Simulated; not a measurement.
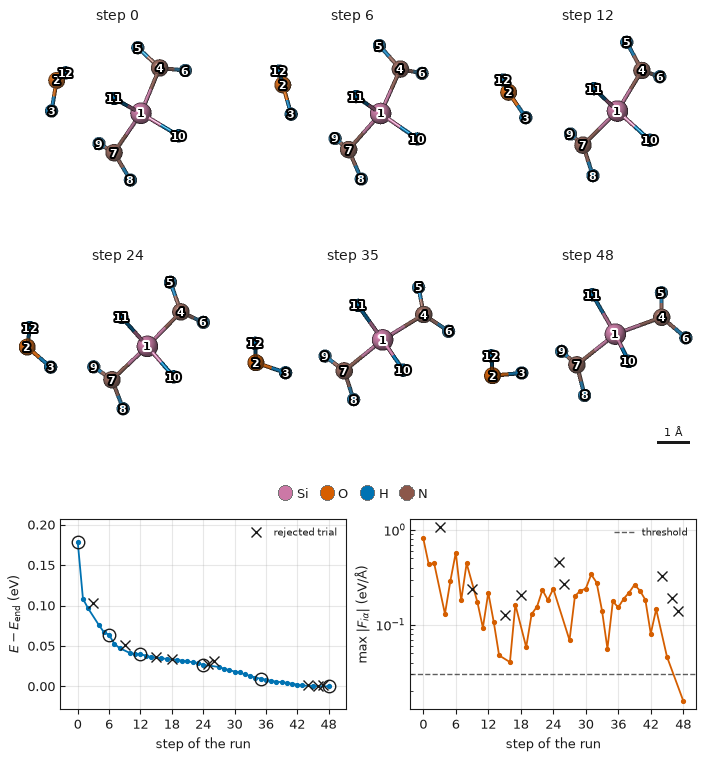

Frames of a relaxation of SiN$_{2}$H$_{8}$O, marked on the history of the run. Style: ball-and-stick. Shown face on.

The run was meant to prepare an end point of a later path (reaction) calculation, from a guessed geometry; whether the relaxed structure still is that end point isn't judged here.

These are results of RKS B3LYP/6-31G* in the program, not measurements. Set-up: no spin polarisation; force threshold 0.03 eV/Å; at most 50 steps.

**What happens along the run?**

The atom that moves furthest after the best rigid fit is O2 (2.19 Å). Largest moves by element: O 2.19 Å, H 2.04 Å, N 1.07 Å, Si 0.66 Å. Among the contacts that change: O2–H12 0.987 → 0.968 Å, Si1–H11 1.471 → 1.483 Å, Si1–H10 1.490 → 1.482 Å, O2–H3 0.973 → 0.979 Å. Among the angles between lasting bonds that change: H10–Si1–H11 108.4° → 114.3°, N7–Si1–H11 110.0° → 104.6°, Si1–N4–H5 117.8° → 121.1°. Among other motions, groups turn about Si1–N7 by about 40°. Over 39 accepted moves (48 points after the start) the energy falls by 0.179 eV. The largest force component goes from 0.81 to 0.016 eV/Å. The line search rejected the trial steps at points 3, 9, 15, 18, 25, 26, 44, 46 and more of the run, counted from 0. Cost: 2.5 min on 1 thread of Intel(R) Xeon(R) CPU @ 2.60GHz (Ice Lake) (shared host), peak memory 0.17 GiB. From step 0 to 6: H12 moves most (0.69 Å), energy −0.115 eV. From step 6 to 12: H12 moves most (0.44 Å), energy −0.024 eV. From step 12 to 24: O2 moves most (0.61 Å), energy −0.013 eV. From step 24 to 35: H12 moves most (0.62 Å), energy −0.017 eV. From step 35 to 48: H12 moves most (0.48 Å), energy −0.009 eV.
